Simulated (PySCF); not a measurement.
# Frequency calculation, with input and output: CoH₂O₂

CoH₂O₂, multiplicity 4, computed with UKS-based PBE0, Co def2-TZVP, O def2-TZVP, H def2-TZVP; non-relativistic Hamiltonian; density fitting (PySCF 2.14.0).

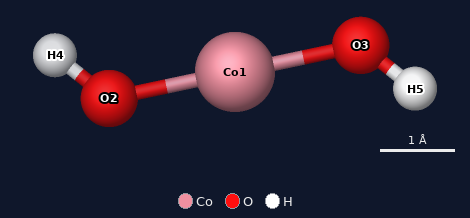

*The input geometry (ball-and-stick view, seen on its broad side; atoms are numbered from 1 in the order of the input). Sticks mark near contacts.*

Bond lengths as drawn: Co–O 1.75 Å and H–O 0.96 Å.

**Results in brief**

| quantity | value |
| --- | --- |
| outcome | converged |
| total energy | −1534.139457 hartree |
| ⟨S²⟩ | 3.761 |
| zero-point energy | 0.025126 hartree |
| dipole moment | 0.00 D |
| wavenumbers, lowest and highest | 118 and 3950 cm⁻¹ |
| hardware | 4 threads of Arm Neoverse V1, 24 GiB of memory available, shared host |
| wall time | 1.8 min (CPU time 5.7 min) |
| peak memory | 1.5 GiB |

**Input file**
```python
from pyscf import gto, scf, dft
mol = gto.M(atom='''
Co     0.000000     0.000000     0.000000
O      0.000736     0.000000     1.754783
O     -0.000736     0.000000    -1.754783
H     -0.737291     0.000000     2.361360
H      0.737291     0.000000    -2.361360''',
    basis={'Co': 'def2-TZVP', 'O': 'def2-TZVP', 'H': 'def2-TZVP'},
    charge=0, spin=3)
mf = dft.UKS(mol, xc='PBE0')
mf.grids.atom_grid = (75, 302)
aux = {'Co': 'def2-universal-JKFIT', 'O': 'def2-universal-JKFIT', 'H': 'def2-universal-JKFIT'}
mf = mf.density_fit(auxbasis=aux)
mf.conv_tol = 1e-09
mf.diis_space = 10
mf.max_cycle = 60
mf.verbose = 4
mf.kernel()
```

The script is an equivalent of the set-up of the self-consistent field. The run itself was carried out by a driver, which started from the orbitals of the step before it where there was one and computed the further properties.

Command:
```bash
OMP_NUM_THREADS=4 python axn.py task.json out
```

**Log**
```
init E= -1534.13945687656
  alpha nocc = 24  HOMO = -0.290883836903547  LUMO = 0.0176701582600742
  beta  nocc = 21  HOMO = -0.281769003698649  LUMO = -0.0935645392179306
  HOMO = -0.281769003699  LUMO = -0.0935645392179  gap/eV = 5.12130
cycle= 1 E= -1534.13945687657  delta_E= -1.82e-12  |g|= 2e-06  |ddm|= 2.14e-06
  alpha nocc = 24  HOMO = -0.290883697229092  LUMO = 0.017670072033475
  beta  nocc = 21  HOMO = -0.281769447277935  LUMO = -0.0935649092779962
  HOMO = -0.281769447278  LUMO = -0.093564909278  gap/eV = 5.12131
Extra cycle  E= -1534.13945687656  delta_E= 5.68e-12  |g|= 4.82e-06  |ddm|= 3.15e-06
converged SCF energy = -1534.13945687656  <S^2> = 3.7610422  2S+1 = 4.0055173
```

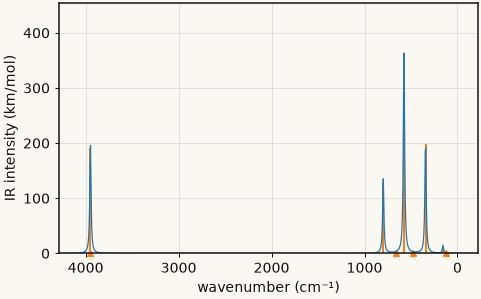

*Harmonic infrared spectrum, unscaled: sticks (degenerate modes added up, dark ones marked on the axis) with a Lorentzian envelope of 16 cm⁻¹ full width, scaled to the tallest stick.*

9 modes from 118 to 3950 cm⁻¹, none imaginary. The strongest line is at 575 cm⁻¹ (363 km/mol). All modes, in cm⁻¹ (km/mol): 118 (0.5), 156 (13.9), 344 (198), 480 (0.0), 575 (363), 659 (0.0), 798 (129), 3949 (191), 3950 (0.0).

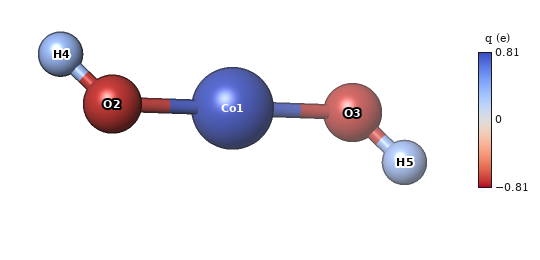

*Mulliken charges, as the colour of each atom (ball-and-stick view, seen at a tilt; atoms are numbered from 1 in the order of the input).*

By element: Co +0.77, O −0.71 and H +0.33 e.
